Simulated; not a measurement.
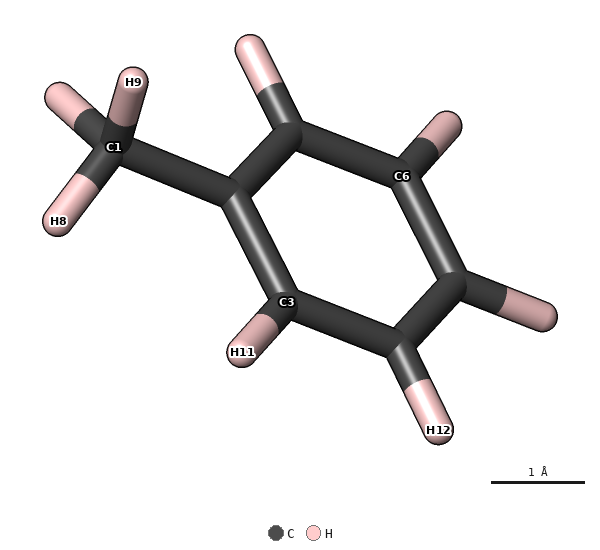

*The input geometry (stick view, seen at a tilt; atoms are numbered from 1 in the order of the input).*

Bond lengths as drawn: C–C 1.39 to 1.50 Å and C–H 1.08 to 1.09 Å.

# Energy and gradient calculation of C$_{7}$H$_{8}$

- system: C$_{7}$H$_{8}$, SMILES Cc1ccccc1
- method: MP2/3-21G, RHF

The geometry comes from this level: PBE0-D4/def2-TZVP. Figures and captions count atoms from 1; the log counts them from 0 in places.

### Input file
```yaml
crystal:
  periodic: [false, false, false]
  atoms:
    - {symbol: C, position_ang: [-0.457970, -0.224990, 2.156180]}
    - {symbol: C, position_ang: [-0.161380, -0.081260, 0.694530]}
    - {symbol: C, position_ang: [0.613210, -1.024790, 0.026050]}
    - {symbol: C, position_ang: [0.913760, -0.878850, -1.319550]}
    - {symbol: C, position_ang: [0.440750, 0.217790, -2.024210]}
    - {symbol: C, position_ang: [-0.335760, 1.163480, -1.371560]}
    - {symbol: C, position_ang: [-0.633070, 1.012320, -0.025970]}
    - {symbol: H, position_ang: [-0.475390, -1.273890, 2.457720]}
    - {symbol: H, position_ang: [0.304550, 0.276480, 2.760520]}
    - {symbol: H, position_ang: [-1.421240, 0.219820, 2.412760]}
    - {symbol: H, position_ang: [0.984260, -1.888440, 0.568920]}
    - {symbol: H, position_ang: [1.517110, -1.627560, -1.820660]}
    - {symbol: H, position_ang: [0.671940, 0.332420, -3.076920]}
    - {symbol: H, position_ang: [-0.715780, 2.022180, -1.913700]}
    - {symbol: H, position_ang: [-1.244980, 1.755280, 0.475910]}
basis:
  gaussian:
    orbitals: 3-21G.json
output: {forces: true, orbitals: {seedname: orbitals}}
correlation:
  method: mp2
  frozen_orbitals: {C: 1, H: 0}
```

Run on 1 thread of AMD EPYC (Zen 3), 16 GiB of memory available, shared host.

Launch command:
```bash
dft run molecule.yaml --threads 1 --pin off --max-ram 3480MiB --events-out events.jsonl --progress --plain --runs-dir runs
```

### What the program printed
```
Functional definition: HF
  name "HF"
  exchange = exact_x
  correlation = 0
1069 factors; integrals over basis functions are off by at most 9.7e-4 eV
mean field evaluation 1: about -7296.1397 eV, gradient 2.8e1 eV
mean field evaluation 2: about -7296.7586 eV, gradient 2.8e1 eV
mean field evaluation 4: about -7299.1489 eV, gradient 2.3e0 eV
mean field evaluation 8: about -7299.1626 eV, gradient 1.1e-4 eV
mean field -7299.16259491 eV, -268.2392778129 hartree, gradient 1.2e-6 eV, S^2 0.000000; 0 other end points of the search recorded, 0 dependent functions left out; unrestricted orbitals would lower it
mean field evaluation 16: about -7299.2406 eV, gradient 6.5e-2 eV
7 core orbitals not correlated: weight in the atoms' cores, before any rotation towards them, 1.000 or more for the frozen orbitals, at most 0.000 for the correlated occupied ones
reference -7299.16259491 eV, -268.2392778129 hartree; 18, 18 occupied and 54, 54 virtual orbitals, 1069 factors
second order -16.61123218 eV of doubles, -0.00000000 eV of singles
the calculation of the forces begins
Total energy: -7315.77382710 eV, -268.8497293362 hartree
Atom 0 at    -0.457970    -0.224990     2.156180 Å, force    -0.001790     0.029313     0.783527 eV/Å
Atom 1 at    -0.161380    -0.081260     0.694530 Å, force    -0.112808    -0.071087     0.034909 eV/Å
Atom 2 at     0.613210    -1.024790     0.026050 Å, force     0.286341    -0.616488     0.454091 eV/Å
Atom 3 at     0.913760    -0.878850    -1.319550 Å, force     0.485603    -0.606720    -0.394433 eV/Å
Atom 4 at     0.440750     0.217790    -2.024210 Å, force     0.181962     0.090790    -0.815779 eV/Å
Atom 5 at    -0.335760     1.163480    -1.371560 Å, force    -0.309212     0.693325    -0.428800 eV/Å
Atom 6 at    -0.633070     1.012320    -0.025970 Å, force    -0.428683     0.550561     0.426430 eV/Å
Atom 7 at    -0.475390    -1.273890     2.457720 Å, force    -0.036274    -0.171016    -0.005532 eV/Å
Atom 8 at     0.304550     0.276480     2.760520 Å, force     0.092906     0.058175     0.059512 eV/Å
Atom 9 at    -1.421240     0.219820     2.412760 Å, force    -0.169952     0.037873    -0.012134 eV/Å
Atom 10 at     0.984260    -1.888440     0.568920 Å, force     0.046411    -0.117075     0.068227 eV/Å
Atom 11 at     1.517110    -1.627560    -1.820660 Å, force     0.064850    -0.079279    -0.057510 eV/Å
Atom 12 at     0.671940     0.332420    -3.076920 Å, force     0.025236     0.012598    -0.113698 eV/Å
Atom 13 at    -0.715780     2.022180    -1.913700 Å, force    -0.039843     0.091780    -0.061988 eV/Å
Atom 14 at    -1.244980     1.755280     0.475910 Å, force    -0.084745     0.097251     0.063180 eV/Å
Dipole moment:    -0.007371    -0.002260     0.067318 e Å
```

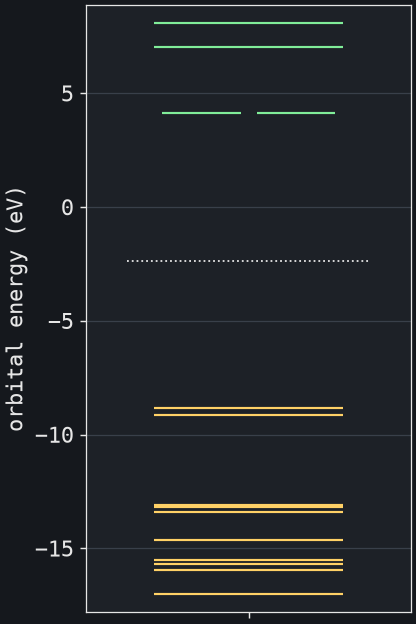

*Orbital energies near the frontier (SCF reference); the dotted line parts filled from empty levels, and levels within 0.02 eV of each other stand side by side.*

Highest filled −8.85 eV, lowest empty 4.13 eV, 12.98 eV apart.

### Summary

| quantity | value |
| --- | --- |
| outcome | converged |
| total energy | −268.849729 hartree |
| SCF energy | −268.239278 hartree |
| MP2 energy | −268.849729 hartree |
| correlation energy | −0.610452 hartree |
| basis functions | 79 |
| largest force | 0.872 eV/Å |
| SCF solution under orbital rotations | stable within restricted orbitals |
| HOMO of the SCF reference | −8.85 eV |
| LUMO of the SCF reference | 4.13 eV |
| wall time | 4.5 s |
| peak memory | 0.18 GiB |
